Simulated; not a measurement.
**AlH3ClF: nudged elastic band**

System: AlH3ClF.
Method: RKS B3LYP/def2-SVP.

It belongs to a series of runs on one base structure; here: band between the two ends. Figures and captions count atoms from 1; the log counts them from 0 in places.

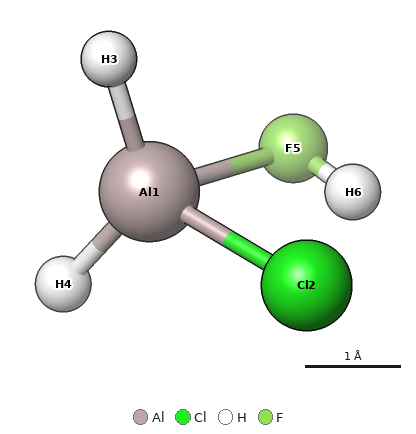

The starting structure (ball-and-stick view, seen at a tilt; atoms are numbered from 1 in the order of the input). Sticks mark near contacts. Bond lengths as drawn: Al–Cl 2.21 Å, Al–F 2.03 Å, Al–H 1.57 Å and F–H 0.97 Å.

### The input
```yaml
crystal:
  periodic: [false, false, false]
  atoms:
    - { symbol: Al, position_ang: [0.008591, -0.064468, 0.077262] }
    - { symbol: Cl, position_ang: [0.00526, 0.260315, 2.261434] }
    - { symbol: H, position_ang: [1.407062, 0.149419, -0.612737] }
    - { symbol: H, position_ang: [-1.40229, 0.071312, -0.606524] }
    - { symbol: F, position_ang: [0.058098, -2.00073, 0.682855] }
    - { symbol: H, position_ang: [0.06858, -1.712048, 1.608508] }
basis:
  gaussian: { orbitals: def2-SVP }
hamiltonian:
  xc: b3lyp
neb:
  order_check: false
  images: 7
  f_tol: 0.03
  max_iterations: 60
  final_atoms:
    - { symbol: Al, position_ang: [0.0167647, -0.37565377, -0.22870802] }
    - { symbol: Cl, position_ang: [0.01686935, -0.03227419, 2.45836312] }
    - { symbol: H, position_ang: [1.40706139, 0.23759374, -0.64524393] }
    - { symbol: H, position_ang: [-1.40861396, 0.16069715, -0.63252215] }
    - { symbol: F, position_ang: [0.06326277, -1.98678287, 0.33204332] }
    - { symbol: H, position_ang: [0.04995675, -1.29978007, 2.12686566] }
  initial_path:
    images:
      - { positions_ang: [[0.008591, -0.064468, 0.077262], [0.00526, 0.260315, 2.261434], [1.407062, 0.149419, -0.612737], [-1.40229, 0.071312, -0.606524], [0.058098, -2.00073, 0.682855], [0.06858, -1.712048, 1.608508]] }
      - { positions_ang: [[0.00568108, -0.04590523, 0.06038652], [0.00366937, 0.18634703, 2.34341573], [1.3921333, 0.11955208, -0.65230897], [-1.39037282, 0.05774144, -0.64719639], [0.06597905, -1.97233089, 0.66312785], [0.06821101, -1.64160443, 1.64337326]] }
      - { positions_ang: [[0.00277117, -0.02734245, 0.04351105], [0.00207873, 0.11237906, 2.42539747], [1.37720461, 0.08968516, -0.69188095], [-1.37845564, 0.04417088, -0.68786878], [0.0738601, -1.94393178, 0.64340069], [0.06784203, -1.57116086, 1.67823853]] }
      - { positions_ang: [[-0.00013875, -0.00877968, 0.02663557], [0.0004881, 0.03841108, 2.5073792], [1.36227591, 0.05981823, -0.73145292], [-1.36653846, 0.03060032, -0.72854118], [0.08174116, -1.91553267, 0.62367354], [0.06747304, -1.50071729, 1.71310379]] }
      - { positions_ang: [[-0.00304867, 0.0097831, 0.00976009], [-0.00110254, -0.03555689, 2.58936093], [1.34734722, 0.02995131, -0.7710249], [-1.35462128, 0.01702976, -0.76921357], [0.08962221, -1.88713356, 0.60394639], [0.06710406, -1.43027372, 1.74796906]] }
      - { positions_ang: [[0.00190468, -0.08657612, -0.04985694], [0.00339043, -0.03473621, 2.55661148], [1.36227576, 0.08186192, -0.73957966], [-1.36811945, 0.05294661, -0.73504071], [0.08303235, -1.91204589, 0.53597062], [0.06281723, -1.39765031, 1.84269321]] }
      - { positions_ang: [[0.00685802, -0.18293534, -0.10947397], [0.0078834, -0.03391554, 2.52386203], [1.3772043, 0.13377253, -0.70813442], [-1.38161762, 0.08886345, -0.70086786], [0.07644249, -1.93695821, 0.46799485], [0.0585304, -1.36502689, 1.93741736]] }
      - { positions_ang: [[0.01181136, -0.27929455, -0.16909099], [0.01237638, -0.03309487, 2.49111257], [1.39213285, 0.18568314, -0.67668917], [-1.39511579, 0.1247803, -0.66669501], [0.06985263, -1.96187054, 0.40001909], [0.05424358, -1.33240348, 2.03214151]] }
      - { positions_ang: [[0.0167647, -0.37565377, -0.22870802], [0.01686935, -0.03227419, 2.45836312], [1.40706139, 0.23759374, -0.64524393], [-1.40861396, 0.16069715, -0.63252215], [0.06326277, -1.98678287, 0.33204332], [0.04995675, -1.29978007, 2.12686566]] }
```

Run on 1 thread of Arm Neoverse N1, 24 GiB of memory available, shared host.

Command:
```bash
dft run input.yaml --threads 1 --pin off --max-ram 2048MiB --backend cpu --events-out ev --progress --plain --runs-dir out
```

### The program's output
```
Engine: dft, aarch64-unknown-linux-gnu
Functional definition: B3LYP
  parameter a0 = 0.2
  parameter ax = 0.72
  parameter ac = 0.81
  exchange = (1 - a0 - ax)*slater_x + ax*b88_x + a0*exact_x
  correlation = (1 - ac)*vwn_rpa_c + ac*lyp_c
650 factors; integrals over basis functions are off by at most 3.4e-4 eV
mean field evaluation 1: about -21878.8764 eV, gradient 2.6e1 eV
mean field evaluation 2: about -21878.6329 eV, gradient 3.2e1 eV
mean field evaluation 4: about -21880.1501 eV, gradient 9.3e-1 eV
mean field evaluation 8: about -21880.1578 eV, gradient 6.6e-3 eV
mean field -21880.15781950 eV, -804.0809689629 hartree, gradient 2.9e-5 eV, S^2 0.000000; 0 other end points of the search recorded, 0 dependent functions left out
the calculation of the forces begins
reference -21880.15804690 eV, -804.0809773197 hartree; 21, 21 occupied and 44, 44 virtual orbitals, 650 factors
652 factors; integrals over basis functions are off by at most 1.1e-3 eV
mean field evaluation 16: about -21880.0621 eV, gradient 3.4e0 eV
mean field -21880.10218151 eV, -804.0789243045 hartree, gradient 3.6e-5 eV, S^2 0.000000; 0 other end points of the search recorded, 0 dependent functions left out
[... from here on the field's lines of each further geometry are left out, up to the last ...]
NEB iter   1: max|band force component| = 2.606e0 eV/Å  barrier→ = 0.7985 eV  barrier← = 0.7429 eV  Δτ_max = 0.2000 Å  (211 SCF iters)
NEB iter   2: max|band force component| = 1.072e0 eV/Å  barrier→ = 0.2314 eV  barrier← = 0.1758 eV  Δτ_max = 0.1737 Å  (192 SCF iters)
NEB iter   3: max|band force component| = 9.745e-1 eV/Å  barrier→ = 0.2562 eV  barrier← = 0.2006 eV  Δτ_max = 0.0859 Å  (190 SCF iters)
NEB iter   4: max|band force component| = 3.842e-1 eV/Å  barrier→ = 0.1805 eV  barrier← = 0.1249 eV  CI = image 3  Δτ_max = 0.0721 Å  (191 SCF iters)
NEB iter   5: max|band force component| = 1.766e-1 eV/Å  barrier→ = 0.1754 eV  barrier← = 0.1198 eV  CI = image 3  Δτ_max = 0.0393 Å  (192 SCF iters)
NEB iter   6: max|band force component| = 6.842e-2 eV/Å  barrier→ = 0.1760 eV  barrier← = 0.1203 eV  CI = image 3  Δτ_max = 0.0157 Å  (188 SCF iters)
the calculation of the forces begins
reference -21880.09753404 eV, -804.0787535133 hartree; 21, 21 occupied and 44, 44 virtual orbitals, 652 factors
651 factors; integrals over basis functions are off by at most 9.6e-4 eV
mean field -21879.98193127 eV, -804.0745051899 hartree, gradient 1.1e-5 eV, S^2 0.000000; 1 other end points of the search recorded, 0 dependent functions left out
the calculation of the forces begins
reference -21879.98215762 eV, -804.0745135079 hartree; 21, 21 occupied and 44, 44 virtual orbitals, 651 factors
NEB iter   7: max|band force component| = 2.688e-2 eV/Å  barrier→ = 0.1759 eV  barrier← = 0.1203 eV  CI = image 3  Δτ_max = 0.0000 Å  (313 SCF iters)
```

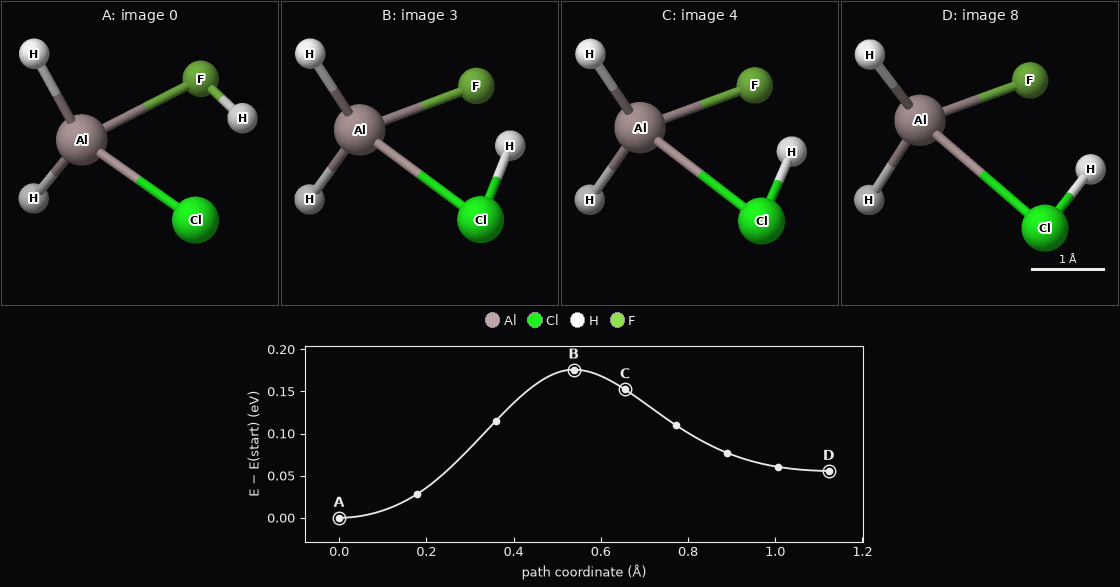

Images of the last band (counted from 0; ball-and-stick, seen at a tilt) above the energy along the path; the line is a cubic interpolation that uses the forces. The highest image is number 3, 0.176 eV above the start and 0.120 eV above the end (the climbing image); the end lies 0.056 eV above the start. The path is 1.12 Å long. The band converged in 7 iterations.

```
Total energy: -21879.98215762 eV, -804.0745135079 hartree
Atom 0 at     0.014314    -0.257184    -0.050986 Å, force    -0.001102    -0.005761     0.004061 eV/Å
Atom 1 at     0.016763     0.005282     2.344762 Å, force    -0.000830     0.000141    -0.001270 eV/Å
Atom 2 at     1.414281     0.173294    -0.620240 Å, force     0.004974    -0.001057    -0.000423 eV/Å
Atom 3 at    -1.411540     0.096460    -0.608721 Å, force    -0.004863     0.000484    -0.001212 eV/Å
Atom 4 at     0.061716    -1.951449     0.621342 Å, force     0.000063     0.008660    -0.003017 eV/Å
Atom 5 at     0.049767    -1.362603     1.724641 Å, force     0.001758    -0.002467     0.001862 eV/Å
Dipole moment:     0.000945    -0.022785     0.032276 e Å
this run last wrote the band of iteration 7 to [file]
```

### The last band as extended XYZ (Å, eV, eV/Å)
```
6
Properties=species:S:1:pos:R:3:forces:R:3 image=0 energy=-21880.15782
Al    0.0086   -0.0645    0.0773   -0.0106  -0.0116  -0.0094
Cl    0.0053    0.2603    2.2614    0.0092   0.0143   0.0161
H     1.4071    0.1494   -0.6127   -0.0014   0.0007   0.0013
H    -1.4023    0.0713   -0.6065   -0.0005   0.0070  -0.0027
F     0.0581   -2.0007    0.6829    0.0231  -0.0004   0.0114
H     0.0686   -1.7120    1.6085   -0.0198  -0.0099  -0.0166
6
Properties=species:S:1:pos:R:3:forces:R:3 image=1 energy=-21880.12946
Al    0.0108   -0.1193    0.0465   -0.0039   0.1340   0.0831
Cl    0.0108    0.1583    2.2857   -0.0049   0.1680  -0.0566
H     1.4098    0.1556   -0.6191   -0.0087  -0.0203   0.0058
H    -1.4060    0.0756   -0.6092    0.0088  -0.0177   0.0046
F     0.0640   -1.9824    0.6934    0.0024  -0.0470   0.0254
H     0.0558   -1.5839    1.6136    0.0062  -0.2171  -0.0623
6
Properties=species:S:1:pos:R:3:forces:R:3 image=2 energy=-21880.04311
Al    0.0127   -0.1893    0.0000   -0.0069   0.2217   0.1626
Cl    0.0139    0.0674    2.3165   -0.0062   0.2014  -0.0920
H     1.4130    0.1650   -0.6209   -0.0053  -0.0372  -0.0032
H    -1.4096    0.0863   -0.6106    0.0075  -0.0350  -0.0040
F     0.0628   -1.9595    0.6789    0.0019  -0.0328   0.1824
H     0.0524   -1.4663    1.6469    0.0090  -0.3181  -0.2457
6
Properties=species:S:1:pos:R:3:forces:R:3 image=3 energy=-21879.98193
Al    0.0143   -0.2572   -0.0510   -0.0011  -0.0058   0.0041
Cl    0.0168    0.0053    2.3448   -0.0008   0.0001  -0.0013
H     1.4143    0.1733   -0.6202    0.0050  -0.0011  -0.0004
H    -1.4115    0.0965   -0.6087   -0.0049   0.0005  -0.0012
F     0.0617   -1.9514    0.6213    0.0001   0.0087  -0.0030
H     0.0498   -1.3626    1.7246    0.0018  -0.0025   0.0019
6
Properties=species:S:1:pos:R:3:forces:R:3 image=4 energy=-21880.00535
Al    0.0153   -0.2966   -0.0864    0.0002  -0.1191  -0.1080
Cl    0.0181   -0.0147    2.3649    0.0009  -0.0544   0.0644
H     1.4151    0.1796   -0.6194    0.0055   0.0226   0.0028
H    -1.4122    0.1044   -0.6078   -0.0058   0.0244   0.0024
F     0.0605   -1.9549    0.5669    0.0007  -0.0035  -0.1603
H     0.0485   -1.3139    1.7926   -0.0015   0.1300   0.1988
6
Properties=species:S:1:pos:R:3:forces:R:3 image=5 energy=-21880.04788
Al    0.0158   -0.3291   -0.1264    0.0009  -0.1034  -0.1186
Cl    0.0183   -0.0271    2.3930    0.0004  -0.0255   0.0761
H     1.4150    0.1929   -0.6178    0.0056   0.0282  -0.0053
H    -1.4131    0.1168   -0.6073   -0.0072   0.0301  -0.0054
F     0.0607   -1.9619    0.5044    0.0017  -0.0238  -0.1685
H     0.0487   -1.2878    1.8649   -0.0014   0.0944   0.2216
6
Properties=species:S:1:pos:R:3:forces:R:3 image=6 energy=-21880.08058
Al    0.0177   -0.3531   -0.1662   -0.0014  -0.0323  -0.0820
Cl    0.0141   -0.0337    2.4242    0.0020  -0.0226   0.0378
H     1.4164    0.2092   -0.6180   -0.0041   0.0133  -0.0073
H    -1.4100    0.1344   -0.6139    0.0028   0.0161  -0.0081
F     0.0600   -1.9714    0.4415    0.0039  -0.0221  -0.0961
H     0.0471   -1.2816    1.9431   -0.0031   0.0475   0.1557
6
Properties=species:S:1:pos:R:3:forces:R:3 image=7 energy=-21880.09730
Al    0.0168   -0.3686   -0.2013    0.0030   0.0022  -0.0352
Cl    0.0177   -0.0339    2.4478   -0.0013  -0.0013   0.0144
H     1.4108    0.2245   -0.6332   -0.0102   0.0014  -0.0034
H    -1.4111    0.1482   -0.6197    0.0085   0.0011  -0.0045
F     0.0638   -1.9798    0.3856   -0.0029  -0.0080  -0.0389
H     0.0472   -1.2866    2.0316    0.0028   0.0045   0.0676
6
Properties=species:S:1:pos:R:3:forces:R:3 image=8 energy=-21880.10218
Al    0.0168   -0.3757   -0.2287   -0.0003  -0.0099  -0.0015
Cl    0.0169   -0.0323    2.4584    0.0003   0.0035  -0.0001
H     1.4071    0.2376   -0.6452   -0.0010   0.0013   0.0021
H    -1.4086    0.1607   -0.6325    0.0010   0.0013   0.0009
F     0.0633   -1.9868    0.3320   -0.0003   0.0062  -0.0046
H     0.0500   -1.2998    2.1269    0.0004  -0.0024   0.0033
```

### Key numbers

```json
{"quantity": "outcome", "value": "converged"}
{"quantity": "highest image above the start", "value": "0.176 eV"}
{"quantity": "highest image above the end", "value": "0.120 eV"}
{"quantity": "wall time", "value": "2.8 min"}
{"quantity": "peak memory", "value": "0.12 GiB"}
```

### Notes

Whether the highest image is a saddle point, and of what order, was not checked.
